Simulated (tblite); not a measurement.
## Geometry relaxation of C5H9NSeSi (part 4 of 4)

Continued. System: C5H9NSeSi. Method: GFN2-xTB geometry optimisation, gas phase (tblite 0.8.0). It belongs to a series of runs on one base structure; here: H on C replaced by vinyl.

Geometry of the input (Å):
```
C  2.8494  -0.4369  0.0536
C  1.7432  0.1585  -0.4386
C  0.6794  0.6993  0.4585
Si -0.9510  -0.1444  0.0850
C  -2.1260  1.1913  -0.4844
Se -0.7258  -1.6375  -1.6230
C  -1.5672  -0.9852  1.5658
N  -1.9384  -1.5040  2.5183
H  3.5590  -0.7968  -0.6929
H  3.0225  -0.5576  1.1204
H  1.6198  0.2426  -1.4894
H  0.9657  0.6292  1.5272
H  0.5667  1.7794  0.2007
H  -2.4105  1.7883  0.3909
H  -1.5075  1.8422  -1.1668
H  -2.9736  0.7884  -1.0292
H  -0.8127  -3.0446  -1.0060
```

**Trajectory as extended XYZ, continued**
```
17
Properties=species:S:1:pos:R:3:forces:R:3 step=209 energy=-627.07179
C     2.7297   -0.4915   -0.3251   -0.0260   0.0230  -0.0060
C     1.8576    0.5043   -0.3328    0.0090  -0.0250  -0.0070
C     0.8299    0.7135    0.7247   -0.0060  -0.0060   0.0050
Si   -0.8077   -0.1497    0.2183    0.0180  -0.0220  -0.0260
C    -2.0475    0.9512   -0.7199    0.0150   0.0070   0.0180
Se   -0.1958   -1.9954   -1.0302   -0.0300  -0.0020   0.0090
C    -1.6516   -0.7653    1.7778   -0.0180   0.0080   0.0000
N    -2.1677   -1.1586    2.7210   -0.0040  -0.0030   0.0090
H     3.4434   -0.6314   -1.1187   -0.0070   0.0070   0.0100
H     2.7749   -1.1957    0.4913    0.0080   0.0230  -0.0080
H     1.8274    1.1984   -1.1628    0.0110  -0.0010   0.0020
H     1.1736    0.2898    1.6683   -0.0010  -0.0160   0.0070
H     0.6456    1.7754    0.8804    0.0110   0.0040  -0.0050
H    -2.4379    1.7380   -0.0813   -0.0010  -0.0040  -0.0060
H    -1.5716    1.4186   -1.5779   -0.0090  -0.0100  -0.0060
H    -2.8891    0.3674   -1.0831    0.0070   0.0110   0.0040
H    -1.5204   -2.5569   -1.0599    0.0220   0.0060   0.0010
17
Properties=species:S:1:pos:R:3:forces:R:3 step=215 energy=-627.07275
C     2.7160   -0.4702   -0.3680    0.0120  -0.0060   0.0070
C     1.8421    0.5222   -0.3335    0.0040   0.0100  -0.0070
C     0.8335    0.6958    0.7486    0.0070  -0.0070  -0.0080
Si   -0.8039   -0.1591    0.2317   -0.0070  -0.0050   0.0110
C    -2.0138    0.9475   -0.7357   -0.0100   0.0060  -0.0050
Se   -0.2036   -2.0315   -0.9781    0.0080   0.0020  -0.0040
C    -1.6853   -0.7459    1.7817   -0.0020   0.0000   0.0130
N    -2.2197   -1.1263    2.7201   -0.0070   0.0040   0.0000
H     3.4148   -0.5894   -1.1775    0.0050   0.0070   0.0000
H     2.7802   -1.1906    0.4324    0.0050   0.0000  -0.0090
H     1.7977    1.2388   -1.1438   -0.0110  -0.0040   0.0100
H     1.1928    0.2386    1.6707   -0.0010  -0.0010   0.0010
H     0.6522    1.7522    0.9422   -0.0050  -0.0110  -0.0010
H    -2.4608    1.7002   -0.0929    0.0080   0.0010  -0.0110
H    -1.5016    1.4563   -1.5477   -0.0080   0.0010  -0.0070
H    -2.8181    0.3590   -1.1692    0.0030   0.0100   0.0090
H    -1.5295   -2.5856   -0.9910   -0.0030  -0.0070   0.0010
17
Properties=species:S:1:pos:R:3:forces:R:3 step=220 energy=-627.07311
C     2.7210   -0.4629   -0.3780    0.0020   0.0050  -0.0070
C     1.8397    0.5226   -0.3325    0.0010  -0.0010   0.0050
C     0.8351    0.6825    0.7552   -0.0020   0.0040   0.0050
Si   -0.8072   -0.1624    0.2372   -0.0080   0.0050  -0.0030
C    -2.0086    0.9458   -0.7417   -0.0010  -0.0040  -0.0060
Se   -0.2067   -2.0388   -0.9675   -0.0120  -0.0040   0.0010
C    -1.6956   -0.7322    1.7910    0.0160   0.0070  -0.0250
N    -2.2332   -1.1003    2.7322   -0.0150  -0.0010   0.0130
H     3.4163   -0.5696   -1.1923    0.0070   0.0020   0.0030
H     2.7935   -1.1899    0.4154    0.0060  -0.0020  -0.0050
H     1.7865    1.2458   -1.1359   -0.0060  -0.0030   0.0000
H     1.1974    0.2152    1.6713   -0.0010  -0.0030  -0.0050
H     0.6552    1.7367    0.9612   -0.0030  -0.0060   0.0040
H    -2.4749    1.6871   -0.1000    0.0070   0.0110   0.0030
H    -1.4912    1.4690   -1.5417    0.0020  -0.0160   0.0110
H    -2.7995    0.3532   -1.1933   -0.0070   0.0030   0.0020
H    -1.5348   -2.5899   -0.9904    0.0110   0.0010   0.0040
17
Properties=species:S:1:pos:R:3:forces:R:3 step=226 energy=-627.07349
C     2.7194   -0.4464   -0.4071   -0.0010   0.0090   0.0020
C     1.8320    0.5317   -0.3317   -0.0020  -0.0050  -0.0020
C     0.8358    0.6635    0.7677   -0.0030  -0.0060  -0.0010
Si   -0.8117   -0.1665    0.2422    0.0090  -0.0010  -0.0020
C    -1.9918    0.9503   -0.7527    0.0160  -0.0070   0.0110
Se   -0.2162   -2.0591   -0.9406    0.0050   0.0030   0.0000
C    -1.7186   -0.7210    1.7897   -0.0020  -0.0030   0.0080
N    -2.2696   -1.0792    2.7272   -0.0030   0.0060  -0.0080
H     3.4112   -0.5297   -1.2273   -0.0050   0.0050  -0.0010
H     2.8027   -1.1913    0.3684    0.0060  -0.0030   0.0030
H     1.7665    1.2721   -1.1182    0.0010   0.0030  -0.0060
H     1.2056    0.1734    1.6685   -0.0010  -0.0050   0.0000
H     0.6584    1.7122    1.0010   -0.0040   0.0040   0.0070
H    -2.4888    1.6721   -0.1120    0.0040   0.0120   0.0080
H    -1.4486    1.4966   -1.5183    0.0040   0.0020  -0.0170
H    -2.7583    0.3618   -1.2484   -0.0170  -0.0070  -0.0020
H    -1.5350   -2.6285   -0.9181   -0.0070  -0.0050   0.0000
17
Properties=species:S:1:pos:R:3:forces:R:3 step=231 energy=-627.07396
C     2.7246   -0.4346   -0.4132    0.0150  -0.0070  -0.0100
C     1.8271    0.5332   -0.3301   -0.0110   0.0080   0.0020
C     0.8358    0.6528    0.7742   -0.0160  -0.0080   0.0030
Si   -0.8117   -0.1712    0.2434   -0.0060  -0.0120  -0.0040
C    -1.9852    0.9480   -0.7563    0.0060   0.0080   0.0000
Se   -0.2186   -2.0716   -0.9259   -0.0170  -0.0100  -0.0100
C    -1.7246   -0.7141    1.7909   -0.0080   0.0130  -0.0150
N    -2.2874   -1.0595    2.7259   -0.0120  -0.0100   0.0220
H     3.4101   -0.5070   -1.2388    0.0110   0.0060  -0.0240
H     2.8261   -1.1834    0.3562   -0.0160   0.0130   0.0170
H     1.7469    1.2738   -1.1153    0.0120   0.0010  -0.0060
H     1.2082    0.1491    1.6660    0.0060  -0.0010   0.0170
H     0.6574    1.6981    1.0226    0.0100  -0.0040   0.0020
H    -2.4764    1.6749   -0.1167    0.0040   0.0090   0.0020
H    -1.4398    1.4885   -1.5241    0.0230   0.0140  -0.0150
H    -2.7562    0.3670   -1.2535   -0.0190  -0.0270   0.0160
H    -1.5432   -2.6319   -0.9153    0.0190   0.0050   0.0020
17
Properties=species:S:1:pos:R:3:forces:R:3 step=237 energy=-627.07627
C     2.7447   -0.4143   -0.4127   -0.0170   0.0010   0.0080
C     1.8234    0.5322   -0.3323    0.0340  -0.0170  -0.0010
C     0.8350    0.6367    0.7783    0.0390   0.0020  -0.0130
Si   -0.8148   -0.1757    0.2390   -0.0070   0.0220   0.0040
C    -1.9827    0.9567   -0.7543   -0.0070  -0.0150  -0.0080
Se   -0.2215   -2.0705   -0.9390   -0.0030  -0.0040   0.0010
C    -1.7484   -0.7161    1.7753   -0.0300  -0.0350  -0.0030
N    -2.3371   -1.0762    2.6889    0.0190   0.0190  -0.0010
H     3.4258   -0.4779   -1.2450   -0.0200  -0.0010   0.0420
H     2.8641   -1.1515    0.3668    0.0040   0.0170  -0.0370
H     1.7299    1.2638   -1.1253   -0.0330   0.0020   0.0330
H     1.2123    0.1244    1.6642   -0.0030  -0.0120  -0.0200
H     0.6606    1.6782    1.0435   -0.0030   0.0210  -0.0150
H    -2.3830    1.7501   -0.1295    0.0110   0.0010  -0.0170
H    -1.4599    1.4147   -1.5908   -0.0230  -0.0240   0.0230
H    -2.8236    0.3941   -1.1546    0.0410   0.0250   0.0100
H    -1.5318   -2.6568   -0.8825   -0.0020  -0.0040  -0.0050
17
Properties=species:S:1:pos:R:3:forces:R:3 step=242 energy=-627.07864
C     2.7394   -0.3792   -0.4457   -0.0040   0.0290   0.0010
C     1.8041    0.5480   -0.3238    0.0060   0.0100   0.0080
C     0.8337    0.6094    0.8048   -0.0120  -0.0010  -0.0080
Si   -0.8217   -0.1892    0.2579    0.0090  -0.0020   0.0130
C    -1.9470    0.9539   -0.7690   -0.0070  -0.0200  -0.0240
Se   -0.2356   -2.0995   -0.9046    0.0060   0.0160   0.0060
C    -1.7870   -0.7165    1.7797    0.0070   0.0030  -0.0080
N    -2.3850   -1.0596    2.6936    0.0030   0.0050  -0.0020
H     3.4074   -0.4059   -1.2886    0.0100  -0.0010  -0.0130
H     2.8918   -1.1339    0.3093   -0.0250  -0.0060  -0.0020
H     1.6796    1.3046   -1.0891    0.0040  -0.0330   0.0090
H     1.2244    0.0664    1.6661    0.0000   0.0110  -0.0070
H     0.6605    1.6434    1.1014   -0.0050  -0.0190   0.0160
H    -2.2925    1.8043   -0.1889    0.0110  -0.0070   0.0080
H    -1.4113    1.3312   -1.6360   -0.0090   0.0050  -0.0070
H    -2.8225    0.4193   -1.1294    0.0140   0.0100   0.0100
H    -1.5455   -2.6847   -0.8477   -0.0090  -0.0010   0.0010
17
Properties=species:S:1:pos:R:3:forces:R:3 step=248 energy=-627.08026
C     2.7114   -0.3395   -0.4990   -0.0210  -0.0100   0.0050
C     1.7925    0.5909   -0.2992    0.0040  -0.0010  -0.0150
C     0.8345    0.5774    0.8422    0.0100  -0.0020  -0.0270
Si   -0.8161   -0.2084    0.2670   -0.0220   0.0100   0.0110
C    -1.9061    0.9344   -0.7999   -0.0080   0.0340  -0.0310
Se   -0.2317   -2.1454   -0.8506   -0.0150   0.0150   0.0050
C    -1.8138   -0.6922    1.7837    0.0120   0.0170  -0.0010
N    -2.4246   -0.9967    2.7030    0.0070  -0.0020  -0.0230
H     3.3719   -0.3233   -1.3494   -0.0200   0.0190   0.0210
H     2.8485   -1.1528    0.1977    0.0020   0.0250  -0.0180
H     1.6672    1.4013   -1.0073    0.0170  -0.0280   0.0200
H     1.2421   -0.0121    1.6634   -0.0060  -0.0090   0.0110
H     0.6534    1.5876    1.2067    0.0010   0.0000  -0.0050
H    -2.1626    1.8489   -0.2697    0.0140  -0.0570  -0.0200
H    -1.3880    1.2118   -1.7165   -0.0270  -0.0270   0.0540
H    -2.8347    0.4419   -1.0811    0.0460   0.0180   0.0140
H    -1.5509   -2.7117   -0.8009    0.0070  -0.0010  -0.0020
17
Properties=species:S:1:pos:R:3:forces:R:3 step=253 energy=-627.08081
C     2.7053   -0.3293   -0.5123   -0.0040  -0.0040  -0.0010
C     1.7867    0.5971   -0.2960    0.0150  -0.0070  -0.0010
C     0.8361    0.5679    0.8501   -0.0130   0.0020  -0.0080
Si   -0.8165   -0.2092    0.2722    0.0000  -0.0060  -0.0040
C    -1.8931    0.9327   -0.8066   -0.0060  -0.0010   0.0020
Se   -0.2399   -2.1504   -0.8408    0.0030   0.0060   0.0030
C    -1.8225   -0.6864    1.7833    0.0020   0.0130   0.0030
N    -2.4420   -0.9901    2.6968   -0.0010  -0.0050  -0.0040
H     3.3621   -0.2966   -1.3641   -0.0040   0.0030  -0.0010
H     2.8481   -1.1514    0.1718    0.0010   0.0110  -0.0070
H     1.6586    1.4162   -0.9924    0.0080  -0.0120   0.0100
H     1.2461   -0.0317    1.6630    0.0030  -0.0090   0.0010
H     0.6571    1.5732    1.2275   -0.0040   0.0190   0.0050
H    -2.1431    1.8514   -0.2840   -0.0020  -0.0040  -0.0040
H    -1.3717    1.1961   -1.7231    0.0030  -0.0030   0.0070
H    -2.8233    0.4444   -1.0848    0.0030   0.0020   0.0030
H    -1.5549   -2.7220   -0.7704   -0.0050  -0.0060  -0.0030
17
Properties=species:S:1:pos:R:3:forces:R:3 step=259 energy=-627.08099
C     2.6970   -0.3257   -0.5245    0.0010   0.0010  -0.0010
C     1.7862    0.6036   -0.2900   -0.0040   0.0030   0.0030
C     0.8368    0.5655    0.8571   -0.0010  -0.0010   0.0020
Si   -0.8145   -0.2125    0.2774    0.0010   0.0010   0.0060
C    -1.8854    0.9257   -0.8101   -0.0020  -0.0030  -0.0020
Se   -0.2369   -2.1576   -0.8273   -0.0010   0.0010   0.0030
C    -1.8269   -0.6751    1.7888    0.0000  -0.0030  -0.0040
N    -2.4534   -0.9751    2.6989    0.0010   0.0010   0.0000
H     3.3497   -0.2835   -1.3792   -0.0010   0.0010   0.0020
H     2.8385   -1.1586    0.1462    0.0000   0.0000  -0.0010
H     1.6623    1.4334   -0.9738    0.0040   0.0000  -0.0020
H     1.2491   -0.0396    1.6651    0.0000  -0.0010  -0.0010
H     0.6550    1.5680    1.2421    0.0070  -0.0010  -0.0030
H    -2.1312    1.8502   -0.2964   -0.0020   0.0000   0.0010
H    -1.3609    1.1777   -1.7278    0.0020   0.0020  -0.0030
H    -2.8176    0.4399   -1.0851   -0.0030  -0.0010   0.0000
H    -1.5549   -2.7241   -0.7713   -0.0020  -0.0020  -0.0010
```

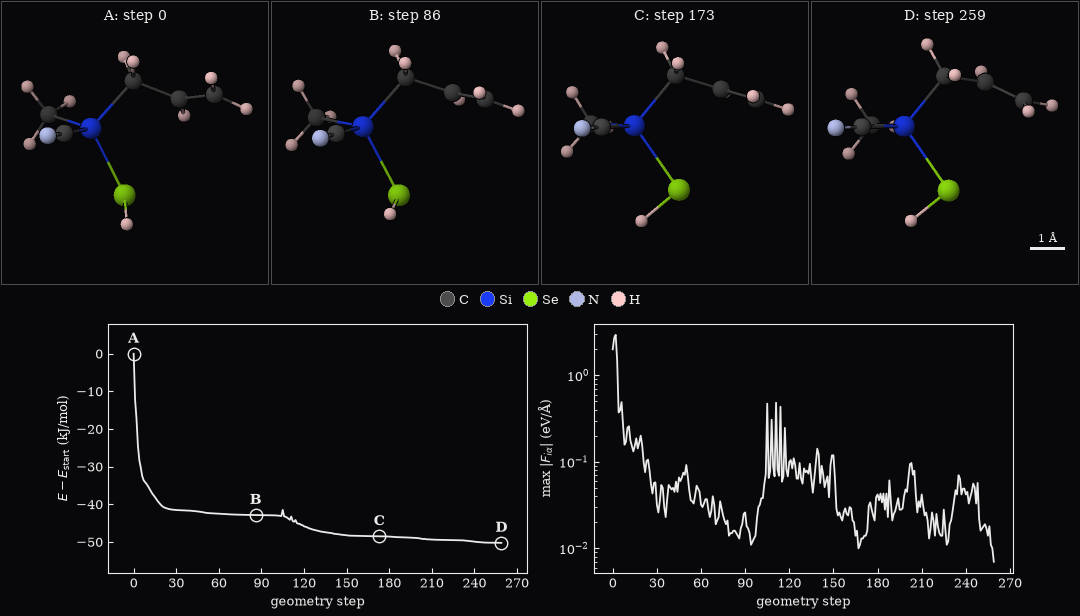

Figure 1. Frames of the relaxation (ball-and-stick view, seen at a tilt) above the curves, on which the letters mark them (steps are counted from 0).

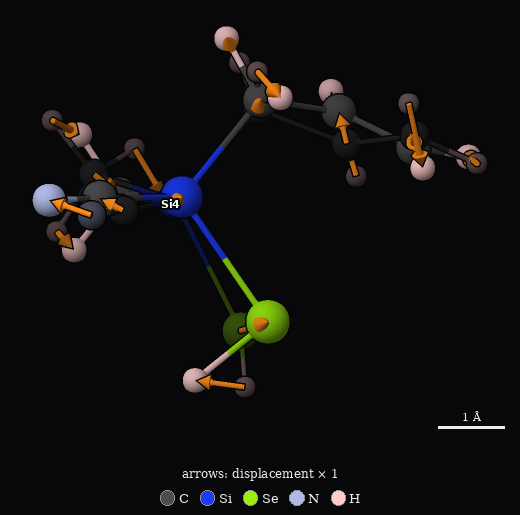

Figure 2. Start (faint) and end (solid) with the displacements as orange arrows, at true length (ball-and-stick view, seen at a tilt). The two geometries are laid on each other by the best rigid fit. The atom that moves furthest after the best rigid fit is H11 (1.36 Å). Largest moves by element: H 1.36 Å, Se 1.04 Å, N 0.71 Å, C 0.57 Å, Si 0.23 Å. Among the contacts that change: Se6–H17 1.539 → 1.436 Å, Si4–C7 1.811 → 1.877 Å, C3–Si4 1.873 → 1.915 Å, C5–H15 1.128 → 1.087 Å. Among the angles that change: Si4–Se6–H17 107.0° → 94.8°, C3–Si4–C5 106.6° → 114.5°, C2–C1–H9 115.4° → 122.1°. Over 259 geometry steps the energy falls by 50.2 kJ/mol. Largest force component: 2 eV/Å at the start, 0.007 eV/Å at the end. (Atoms are counted from 1 in the order of the input.)

The GFN2-xTB geometry optimisation behind this (17 atoms in its input) took 2.3 s of wall time on one thread of Arm Neoverse V1, with a peak memory of 0.18 GiB. The host was shared with other jobs.
